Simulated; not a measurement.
## Molecular dynamics of AlN2H6Cl (part 1 of 3)

- system: AlN2H6Cl
- method: RKS B3LYP-D4/6-31G*

It belongs to a series of runs on one base structure; here: dynamics from the highest image of the converged band. Figures and captions count atoms from 1; the log counts them from 0 in places.

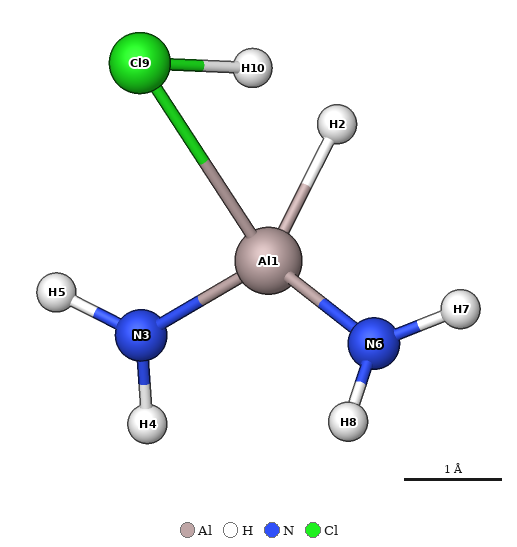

Fig. 1: The input geometry (ball-and-stick view, seen at a tilt; atoms are numbered from 1 in the order of the input). Sticks mark near contacts. Bond lengths as drawn: Al–Cl 2.63 Å, Al–H 1.67 Å, Al–N 1.77 Å, Cl–H 1.44 Å and H–N 1.01 Å.

### Input
```yaml
crystal:
  periodic: [false, false, false]
  atoms:
    - { symbol: Al, position_ang: [-0.001265, 0.160581, -0.08962] }
    - { symbol: H, position_ang: [-0.174923, -0.001456, 1.55987] }
    - { symbol: "N", position_ang: [1.593542, 0.122925, -0.867497] }
    - { symbol: H, position_ang: [1.882704, -0.58333, -1.531402] }
    - { symbol: H, position_ang: [2.35852, 0.746149, -0.64718] }
    - { symbol: "N", position_ang: [-1.521825, -0.248887, -0.905779] }
    - { symbol: H, position_ang: [-2.379106, -0.48972, -0.425017] }
    - { symbol: H, position_ang: [-1.696832, -0.094949, -1.890797] }
    - { symbol: Cl, position_ang: [0.15297, 2.537532, 1.028616] }
    - { symbol: H, position_ang: [-0.053983, 1.231559, 1.606805] }
basis:
  gaussian: { orbitals: "6-31G*" }
hamiltonian:
  xc: b3lyp
  dispersion: d4
md:
  timestep: 0.5
  n_steps: 200
  ensemble: nve
  temperature: 100.0
  initial_velocities: maxwell_boltzmann
  seed: 7948
```

Machine: 1 thread of AMD EPYC (Zen 5), 32 GiB of memory available, shared host.

Run as:
```bash
dft run input.yaml --threads 1 --pin off --max-ram 2048MiB --backend cpu --events-out ev --progress --plain --runs-dir out
```

### The program's output
```
Engine: dft, x86_64-unknown-linux-gnu
Functional definition: B3LYP
  parameter a0 = 0.2
  parameter ax = 0.72
  parameter ac = 0.81
  exchange = (1 - a0 - ax)*slater_x + ax*b88_x + a0*exact_x
  correlation = (1 - ac)*vwn_rpa_c + ac*lyp_c
879 factors; integrals over basis functions are off by at most 6.1e-4 eV
mean field evaluation 1: about -22185.6477 eV, gradient 8.2e1 eV
mean field evaluation 2: about -22158.2136 eV, gradient 1.3e2 eV
mean field evaluation 4: about -22198.6882 eV, gradient 4.4e0 eV
mean field evaluation 8: about -22198.7472 eV, gradient 1.2e-1 eV
mean field -22198.74725223 eV, -815.7889146681 hartree, gradient 2.2e-5 eV, S^2 0.000000; 0 other end points of the search recorded, 0 dependent functions left out
the calculation of the forces begins
reference -22198.74751822 eV, -815.7889244429 hartree; 25, 25 occupied and 55, 55 virtual orbitals, 879 factors
md step     0: t =     0.00 fs  T =   100.0 K  F+E_penalty+E_count = -22199.04945304 eV  E_kin = 0.103408 eV  conserved = -22198.94604504 eV  (25 SCF iters)
these checks for a lower state are left out or cut short: starts, cluster_reference, orbital_swaps, neighbouring_geometries, increment
879 factors; integrals over basis functions are off by at most 6.1e-4 eV
mean field evaluation 16: about -22198.7355 eV, gradient 5.0e-1 eV
mean field -22198.74569919 eV, -815.7888575949 hartree, gradient 2.5e-5 eV, S^2 0.000000; 0 other end points of the search recorded, 0 dependent functions left out
the calculation of the forces begins
reference -22198.74596537 eV, -815.7888673768 hartree; 25, 25 occupied and 55, 55 virtual orbitals, 879 factors
md step     1: t =     0.50 fs  T =    98.8 K  F+E_penalty+E_count = -22199.04819262 eV  E_kin = 0.102173 eV  conserved = -22198.94601953 eV  (24 SCF iters)
[... from here on the SCF iterations and repeated set-up lines of each step are left out, up to the last step ...]
md step     2: t =     1.00 fs  T =    95.6 K  F+E_penalty+E_count = -22199.04484056 eV  E_kin = 0.098897 eV  conserved = -22198.94594405 eV  (24 SCF iters)
md step     3: t =     1.50 fs  T =    91.6 K  F+E_penalty+E_count = -22199.04057949 eV  E_kin = 0.094728 eV  conserved = -22198.94585123 eV  (24 SCF iters)
md step     4: t =     2.00 fs  T =    88.1 K  F+E_penalty+E_count = -22199.03685400 eV  E_kin = 0.091070 eV  conserved = -22198.94578411 eV  (24 SCF iters)
md step     5: t =     2.50 fs  T =    86.0 K  F+E_penalty+E_count = -22199.03470093 eV  E_kin = 0.088927 eV  conserved = -22198.94577427 eV  (23 SCF iters)
md step     6: t =     3.00 fs  T =    85.5 K  F+E_penalty+E_count = -22199.03427495 eV  E_kin = 0.088454 eV  conserved = -22198.94582092 eV  (23 SCF iters)
md step     7: t =     3.50 fs  T =    86.0 K  F+E_penalty+E_count = -22199.03485934 eV  E_kin = 0.088967 eV  conserved = -22198.94589234 eV  (23 SCF iters)
md step     8: t =     4.00 fs  T =    86.5 K  F+E_penalty+E_count = -22199.03534570 eV  E_kin = 0.089400 eV  conserved = -22198.94594606 eV  (24 SCF iters)
md step     9: t =     4.50 fs  T =    86.0 K  F+E_penalty+E_count = -22199.03488366 eV  E_kin = 0.088930 eV  conserved = -22198.94595325 eV  (24 SCF iters)
md step    10: t =     5.00 fs  T =    84.5 K  F+E_penalty+E_count = -22199.03333765 eV  E_kin = 0.087428 eV  conserved = -22198.94591003 eV  (24 SCF iters)
md step    11: t =     5.50 fs  T =    82.7 K  F+E_penalty+E_count = -22199.03135828 eV  E_kin = 0.085523 eV  conserved = -22198.94583521 eV  (24 SCF iters)
md step    12: t =     6.00 fs  T =    81.6 K  F+E_penalty+E_count = -22199.03009923 eV  E_kin = 0.084341 eV  conserved = -22198.94575838 eV  (24 SCF iters)
md step    13: t =     6.50 fs  T =    82.2 K  F+E_penalty+E_count = -22199.03075751 eV  E_kin = 0.085050 eV  conserved = -22198.94570732 eV  (24 SCF iters)
md step    14: t =     7.00 fs  T =    85.5 K  F+E_penalty+E_count = -22199.03413559 eV  E_kin = 0.088437 eV  conserved = -22198.94569888 eV  (24 SCF iters)
md step    15: t =     7.50 fs  T =    91.5 K  F+E_penalty+E_count = -22199.04037328 eV  E_kin = 0.094638 eV  conserved = -22198.94573507 eV  (29 SCF iters)
md step    16: t =     8.00 fs  T =    99.7 K  F+E_penalty+E_count = -22199.04892038 eV  E_kin = 0.103119 eV  conserved = -22198.94580153 eV  (30 SCF iters)
md step    17: t =     8.50 fs  T =   109.2 K  F+E_penalty+E_count = -22199.05875991 eV  E_kin = 0.112887 eV  conserved = -22198.94587326 eV  (28 SCF iters)
md step    18: t =     9.00 fs  T =   118.8 K  F+E_penalty+E_count = -22199.06881242 eV  E_kin = 0.122891 eV  conserved = -22198.94592112 eV  (29 SCF iters)
md step    19: t =     9.50 fs  T =   128.1 K  F+E_penalty+E_count = -22199.07839516 eV  E_kin = 0.132471 eV  conserved = -22198.94592405 eV  (26 SCF iters)
md step    20: t =    10.00 fs  T =   137.0 K  F+E_penalty+E_count = -22199.08754576 eV  E_kin = 0.141664 eV  conserved = -22198.94588151 eV  (28 SCF iters)
md step    21: t =    10.50 fs  T =   146.2 K  F+E_penalty+E_count = -22199.09702409 eV  E_kin = 0.151205 eV  conserved = -22198.94581884 eV  (28 SCF iters)
md step    22: t =    11.00 fs  T =   156.8 K  F+E_penalty+E_count = -22199.10791693 eV  E_kin = 0.162138 eV  conserved = -22198.94577923 eV  (29 SCF iters)
md step    23: t =    11.50 fs  T =   169.4 K  F+E_penalty+E_count = -22199.12098483 eV  E_kin = 0.175184 eV  conserved = -22198.94580039 eV  (28 SCF iters)
md step    24: t =    12.00 fs  T =   184.0 K  F+E_penalty+E_count = -22199.13610925 eV  E_kin = 0.190223 eV  conserved = -22198.94588650 eV  (28 SCF iters, 3 dispersion substeps)
md step    25: t =    12.50 fs  T =   199.4 K  F+E_penalty+E_count = -22199.15223225 eV  E_kin = 0.206232 eV  conserved = -22198.94600025 eV  (28 SCF iters, 3 dispersion substeps)
md step    26: t =    13.00 fs  T =   214.5 K  F+E_penalty+E_count = -22199.16791895 eV  E_kin = 0.221839 eV  conserved = -22198.94607962 eV  (28 SCF iters, 3 dispersion substeps)
md step    27: t =    13.50 fs  T =   228.4 K  F+E_penalty+E_count = -22199.18229094 eV  E_kin = 0.236222 eV  conserved = -22198.94606850 eV  (28 SCF iters, 3 dispersion substeps)
md step    28: t =    14.00 fs  T =   241.7 K  F+E_penalty+E_count = -22199.19584853 eV  E_kin = 0.249900 eV  conserved = -22198.94594859 eV  (29 SCF iters, 3 dispersion substeps)
md step    29: t =    14.50 fs  T =   256.2 K  F+E_penalty+E_count = -22199.21069704 eV  E_kin = 0.264937 eV  conserved = -22198.94575980 eV  (28 SCF iters, 3 dispersion substeps)
md step    30: t =    15.00 fs  T =   274.9 K  F+E_penalty+E_count = -22199.22989419 eV  E_kin = 0.284303 eV  conserved = -22198.94559141 eV  (28 SCF iters, 3 dispersion substeps)
md step    31: t =    15.50 fs  T =   300.3 K  F+E_penalty+E_count = -22199.25607494 eV  E_kin = 0.310536 eV  conserved = -22198.94553893 eV  (29 SCF iters, 3 dispersion substeps)
md step    32: t =    16.00 fs  T =   333.0 K  F+E_penalty+E_count = -22199.29003012 eV  E_kin = 0.344388 eV  conserved = -22198.94564260 eV  (28 SCF iters, 3 dispersion substeps)
md step    33: t =    16.50 fs  T =   371.6 K  F+E_penalty+E_count = -22199.33012200 eV  E_kin = 0.384262 eV  conserved = -22198.94585996 eV  (28 SCF iters, 3 dispersion substeps)
md step    34: t =    17.00 fs  T =   412.8 K  F+E_penalty+E_count = -22199.37293579 eV  E_kin = 0.426841 eV  conserved = -22198.94609481 eV  (30 SCF iters, 3 dispersion substeps)
md step    35: t =    17.50 fs  T =   453.1 K  F+E_penalty+E_count = -22199.41474862 eV  E_kin = 0.468495 eV  conserved = -22198.94625412 eV  (29 SCF iters, 3 dispersion substeps)
md step    36: t =    18.00 fs  T =   490.0 K  F+E_penalty+E_count = -22199.45297865 eV  E_kin = 0.506691 eV  conserved = -22198.94628794 eV  (29 SCF iters, 3 dispersion substeps)
md step    37: t =    18.50 fs  T =   523.0 K  F+E_penalty+E_count = -22199.48700838 eV  E_kin = 0.540814 eV  conserved = -22198.94619392 eV  (29 SCF iters, 3 dispersion substeps)
md step    38: t =    19.00 fs  T =   553.4 K  F+E_penalty+E_count = -22199.51824777 eV  E_kin = 0.572239 eV  conserved = -22198.94600923 eV  (26 SCF iters, 3 dispersion substeps)
md step    39: t =    19.50 fs  T =   583.9 K  F+E_penalty+E_count = -22199.54954908 eV  E_kin = 0.603749 eV  conserved = -22198.94580027 eV  (28 SCF iters, 3 dispersion substeps)
md step    40: t =    20.00 fs  T =   617.5 K  F+E_penalty+E_count = -22199.58414708 eV  E_kin = 0.638497 eV  conserved = -22198.94565024 eV  (28 SCF iters, 3 dispersion substeps)
md step    41: t =    20.50 fs  T =   656.4 K  F+E_penalty+E_count = -22199.62435602 eV  E_kin = 0.678719 eV  conserved = -22198.94563661 eV  (28 SCF iters, 3 dispersion substeps)
md step    42: t =    21.00 fs  T =   700.7 K  F+E_penalty+E_count = -22199.67038673 eV  E_kin = 0.724585 eV  conserved = -22198.94580169 eV  (29 SCF iters, 3 dispersion substeps)
md step    43: t =    21.50 fs  T =   748.1 K  F+E_penalty+E_count = -22199.71974737 eV  E_kin = 0.773626 eV  conserved = -22198.94612114 eV  (28 SCF iters, 3 dispersion substeps)
md step    44: t =    22.00 fs  T =   794.1 K  F+E_penalty+E_count = -22199.76769484 eV  E_kin = 0.821211 eV  conserved = -22198.94648368 eV  (27 SCF iters, 3 dispersion substeps)
md step    45: t =    22.50 fs  T =   833.9 K  F+E_penalty+E_count = -22199.80901641 eV  E_kin = 0.862313 eV  conserved = -22198.94670382 eV  (29 SCF iters, 3 dispersion substeps)
md step    46: t =    23.00 fs  T =   864.8 K  F+E_penalty+E_count = -22199.84087722 eV  E_kin = 0.894279 eV  conserved = -22198.94659836 eV  (28 SCF iters, 3 dispersion substeps)
md step    47: t =    23.50 fs  T =   889.0 K  F+E_penalty+E_count = -22199.86541991 eV  E_kin = 0.919265 eV  conserved = -22198.94615475 eV  (29 SCF iters, 3 dispersion substeps)
md step    48: t =    24.00 fs  T =   912.9 K  F+E_penalty+E_count = -22199.88965701 eV  E_kin = 0.943999 eV  conserved = -22198.94565759 eV  (29 SCF iters, 3 dispersion substeps)
md step    49: t =    24.50 fs  T =   943.4 K  F+E_penalty+E_count = -22199.92110477 eV  E_kin = 0.975586 eV  conserved = -22198.94551850 eV  (28 SCF iters, 3 dispersion substeps)
md step    50: t =    25.00 fs  T =   982.5 K  F+E_penalty+E_count = -22199.96185483 eV  E_kin = 1.015995 eV  conserved = -22198.94585976 eV  (28 SCF iters, 3 dispersion substeps)
md step    51: t =    25.50 fs  T =  1025.5 K  F+E_penalty+E_count = -22200.00686510 eV  E_kin = 1.060486 eV  conserved = -22198.94637935 eV  (29 SCF iters, 3 dispersion substeps)
md step    52: t =    26.00 fs  T =  1065.3 K  F+E_penalty+E_count = -22200.04828839 eV  E_kin = 1.101598 eV  conserved = -22198.94669014 eV  (29 SCF iters, 3 dispersion substeps)
md step    53: t =    26.50 fs  T =  1097.1 K  F+E_penalty+E_count = -22200.08119495 eV  E_kin = 1.134540 eV  conserved = -22198.94665461 eV  (29 SCF iters, 3 dispersion substeps)
md step    54: t =    27.00 fs  T =  1121.3 K  F+E_penalty+E_count = -22200.10586571 eV  E_kin = 1.159488 eV  conserved = -22198.94637764 eV  (28 SCF iters, 3 dispersion substeps)
md step    55: t =    27.50 fs  T =  1141.4 K  F+E_penalty+E_count = -22200.12638473 eV  E_kin = 1.180345 eV  conserved = -22198.94604009 eV  (29 SCF iters, 3 dispersion substeps)
md step    56: t =    28.00 fs  T =  1162.5 K  F+E_penalty+E_count = -22200.14785666 eV  E_kin = 1.202075 eV  conserved = -22198.94578184 eV  (29 SCF iters, 3 dispersion substeps)
md step    57: t =    28.50 fs  T =  1188.0 K  F+E_penalty+E_count = -22200.17417682 eV  E_kin = 1.228492 eV  conserved = -22198.94568457 eV  (26 SCF iters, 3 dispersion substeps)
md step    58: t =    29.00 fs  T =  1219.5 K  F+E_penalty+E_count = -22200.20680802 eV  E_kin = 1.261012 eV  conserved = -22198.94579581 eV  (28 SCF iters, 3 dispersion substeps)
md step    59: t =    29.50 fs  T =  1255.2 K  F+E_penalty+E_count = -22200.24406231 eV  E_kin = 1.297949 eV  conserved = -22198.94611378 eV  (29 SCF iters, 3 dispersion substeps)
md step    60: t =    30.00 fs  T =  1290.6 K  F+E_penalty+E_count = -22200.28110051 eV  E_kin = 1.334580 eV  conserved = -22198.94652050 eV  (28 SCF iters, 3 dispersion substeps)
md step    61: t =    30.50 fs  T =  1320.1 K  F+E_penalty+E_count = -22200.31182131 eV  E_kin = 1.365054 eV  conserved = -22198.94676730 eV  (28 SCF iters, 3 dispersion substeps)
md step    62: t =    31.00 fs  T =  1340.4 K  F+E_penalty+E_count = -22200.33273592 eV  E_kin = 1.386126 eV  conserved = -22198.94661006 eV  (29 SCF iters, 3 dispersion substeps)
md step    63: t =    31.50 fs  T =  1354.2 K  F+E_penalty+E_count = -22200.34647999 eV  E_kin = 1.400398 eV  conserved = -22198.94608213 eV  (28 SCF iters, 3 dispersion substeps)
md step    64: t =    32.00 fs  T =  1368.7 K  F+E_penalty+E_count = -22200.36100479 eV  E_kin = 1.415388 eV  conserved = -22198.94561667 eV  (29 SCF iters, 3 dispersion substeps)
md step    65: t =    32.50 fs  T =  1390.1 K  F+E_penalty+E_count = -22200.38315304 eV  E_kin = 1.437486 eV  conserved = -22198.94566708 eV  (29 SCF iters, 3 dispersion substeps)
md step    66: t =    33.00 fs  T =  1417.7 K  F+E_penalty+E_count = -22200.41222427 eV  E_kin = 1.466054 eV  conserved = -22198.94617000 eV  (30 SCF iters, 3 dispersion substeps)
md step    67: t =    33.50 fs  T =  1445.0 K  F+E_penalty+E_count = -22200.44085612 eV  E_kin = 1.494221 eV  conserved = -22198.94663544 eV  (30 SCF iters, 3 dispersion substeps)
md step    68: t =    34.00 fs  T =  1465.4 K  F+E_penalty+E_count = -22200.46203119 eV  E_kin = 1.515320 eV  conserved = -22198.94671140 eV  (29 SCF iters, 3 dispersion substeps)
md step    69: t =    34.50 fs  T =  1477.6 K  F+E_penalty+E_count = -22200.47441716 eV  E_kin = 1.527983 eV  conserved = -22198.94643416 eV  (29 SCF iters, 3 dispersion substeps)
md step    70: t =    35.00 fs  T =  1485.4 K  F+E_penalty+E_count = -22200.48211687 eV  E_kin = 1.536069 eV  conserved = -22198.94604740 eV  (30 SCF iters, 3 dispersion substeps)
md step    71: t =    35.50 fs  T =  1494.4 K  F+E_penalty+E_count = -22200.49106639 eV  E_kin = 1.545296 eV  conserved = -22198.94577052 eV  (29 SCF iters, 3 dispersion substeps)
md step    72: t =    36.00 fs  T =  1508.5 K  F+E_penalty+E_count = -22200.50558070 eV  E_kin = 1.559872 eV  conserved = -22198.94570823 eV  (29 SCF iters, 3 dispersion substeps)
md step    73: t =    36.50 fs  T =  1528.7 K  F+E_penalty+E_count = -22200.52665276 eV  E_kin = 1.580777 eV  conserved = -22198.94587546 eV  (30 SCF iters, 3 dispersion substeps)
md step    74: t =    37.00 fs  T =  1552.6 K  F+E_penalty+E_count = -22200.55172251 eV  E_kin = 1.605499 eV  conserved = -22198.94622321 eV  (27 SCF iters, 3 dispersion substeps)
md step    75: t =    37.50 fs  T =  1575.1 K  F+E_penalty+E_count = -22200.57543325 eV  E_kin = 1.628811 eV  conserved = -22198.94662212 eV  (26 SCF iters, 3 dispersion substeps)
md step    76: t =    38.00 fs  T =  1590.7 K  F+E_penalty+E_count = -22200.59171210 eV  E_kin = 1.644860 eV  conserved = -22198.94685203 eV  (29 SCF iters, 3 dispersion substeps)
md step    77: t =    38.50 fs  T =  1596.2 K  F+E_penalty+E_count = -22200.59726504 eV  E_kin = 1.650573 eV  conserved = -22198.94669213 eV  (28 SCF iters, 3 dispersion substeps)
md step    78: t =    39.00 fs  T =  1594.3 K  F+E_penalty+E_count = -22200.59482095 eV  E_kin = 1.648672 eV  conserved = -22198.94614892 eV  (28 SCF iters, 3 dispersion substeps)
md step    79: t =    39.50 fs  T =  1592.7 K  F+E_penalty+E_count = -22200.59265728 eV  E_kin = 1.647022 eV  conserved = -22198.94563511 eV  (29 SCF iters, 3 dispersion substeps)
md step    80: t =    40.00 fs  T =  1598.2 K  F+E_penalty+E_count = -22200.59835946 eV  E_kin = 1.652692 eV  conserved = -22198.94566723 eV  (28 SCF iters, 3 dispersion substeps)
md step    81: t =    40.50 fs  T =  1610.3 K  F+E_penalty+E_count = -22200.61143606 eV  E_kin = 1.665173 eV  conserved = -22198.94626353 eV  (28 SCF iters, 3 dispersion substeps)
md step    82: t =    41.00 fs  T =  1621.0 K  F+E_penalty+E_count = -22200.62310414 eV  E_kin = 1.676211 eV  conserved = -22198.94689348 eV  (29 SCF iters, 3 dispersion substeps)
md step    83: t =    41.50 fs  T =  1621.5 K  F+E_penalty+E_count = -22200.62388960 eV  E_kin = 1.676809 eV  conserved = -22198.94708106 eV  (28 SCF iters, 3 dispersion substeps)
md step    84: t =    42.00 fs  T =  1609.1 K  F+E_penalty+E_count = -22200.61075793 eV  E_kin = 1.663965 eV  conserved = -22198.94679296 eV  (28 SCF iters, 3 dispersion substeps)
md step    85: t =    42.50 fs  T =  1587.6 K  F+E_penalty+E_count = -22200.58796968 eV  E_kin = 1.641678 eV  conserved = -22198.94629211 eV  (29 SCF iters, 3 dispersion substeps)
md step    86: t =    43.00 fs  T =  1564.1 K  F+E_penalty+E_count = -22200.56326023 eV  E_kin = 1.617399 eV  conserved = -22198.94586166 eV  (29 SCF iters, 3 dispersion substeps)
md step    87: t =    43.50 fs  T =  1545.1 K  F+E_penalty+E_count = -22200.54339893 eV  E_kin = 1.597725 eV  conserved = -22198.94567367 eV  (29 SCF iters, 3 dispersion substeps)
md step    88: t =    44.00 fs  T =  1533.4 K  F+E_penalty+E_count = -22200.53139868 eV  E_kin = 1.585615 eV  conserved = -22198.94578404 eV  (30 SCF iters, 3 dispersion substeps)
md step    89: t =    44.50 fs  T =  1527.4 K  F+E_penalty+E_count = -22200.52559024 eV  E_kin = 1.579436 eV  conserved = -22198.94615460 eV  (29 SCF iters, 3 dispersion substeps)
md step    90: t =    45.00 fs  T =  1521.7 K  F+E_penalty+E_count = -22200.52023405 eV  E_kin = 1.573596 eV  conserved = -22198.94663796 eV  (29 SCF iters, 3 dispersion substeps)
md step    91: t =    45.50 fs  T =  1509.5 K  F+E_penalty+E_count = -22200.50792175 eV  E_kin = 1.560953 eV  conserved = -22198.94696907 eV  (29 SCF iters, 3 dispersion substeps)
md step    92: t =    46.00 fs  T =  1486.3 K  F+E_penalty+E_count = -22200.48378930 eV  E_kin = 1.536929 eV  conserved = -22198.94686030 eV  (29 SCF iters, 3 dispersion substeps)
md step    93: t =    46.50 fs  T =  1454.0 K  F+E_penalty+E_count = -22200.44977871 eV  E_kin = 1.503519 eV  conserved = -22198.94625999 eV  (28 SCF iters, 3 dispersion substeps)
md step    94: t =    47.00 fs  T =  1421.0 K  F+E_penalty+E_count = -22200.41504279 eV  E_kin = 1.469468 eV  conserved = -22198.94557444 eV  (27 SCF iters, 3 dispersion substeps)
md step    95: t =    47.50 fs  T =  1396.7 K  F+E_penalty+E_count = -22200.38972851 eV  E_kin = 1.444324 eV  conserved = -22198.94540434 eV  (28 SCF iters, 3 dispersion substeps)
md step    96: t =    48.00 fs  T =  1383.3 K  F+E_penalty+E_count = -22200.37633282 eV  E_kin = 1.430448 eV  conserved = -22198.94588483 eV  (28 SCF iters, 3 dispersion substeps)
md step    97: t =    48.50 fs  T =  1374.4 K  F+E_penalty+E_count = -22200.36778045 eV  E_kin = 1.421249 eV  conserved = -22198.94653106 eV  (28 SCF iters, 3 dispersion substeps)
md step    98: t =    49.00 fs  T =  1361.1 K  F+E_penalty+E_count = -22200.35431814 eV  E_kin = 1.407496 eV  conserved = -22198.94682172 eV  (29 SCF iters, 3 dispersion substeps)
md step    99: t =    49.50 fs  T =  1339.0 K  F+E_penalty+E_count = -22200.33128067 eV  E_kin = 1.384633 eV  conserved = -22198.94664774 eV  (29 SCF iters, 3 dispersion substeps)
md step   100: t =    50.00 fs  T =  1310.2 K  F+E_penalty+E_count = -22200.30108591 eV  E_kin = 1.354866 eV  conserved = -22198.94621956 eV  (29 SCF iters, 3 dispersion substeps)
md step   101: t =    50.50 fs  T =  1280.8 K  F+E_penalty+E_count = -22200.27026717 eV  E_kin = 1.324465 eV  conserved = -22198.94580267 eV  (28 SCF iters, 3 dispersion substeps)
```

Timing: the B3LYP-D4/6-31G* dynamics run behind this (10 atoms in its input) took 4.9 min of wall time on one thread of AMD EPYC 9R45 (Zen 5). The machine was shared, so the time is rough. The program was a development build.
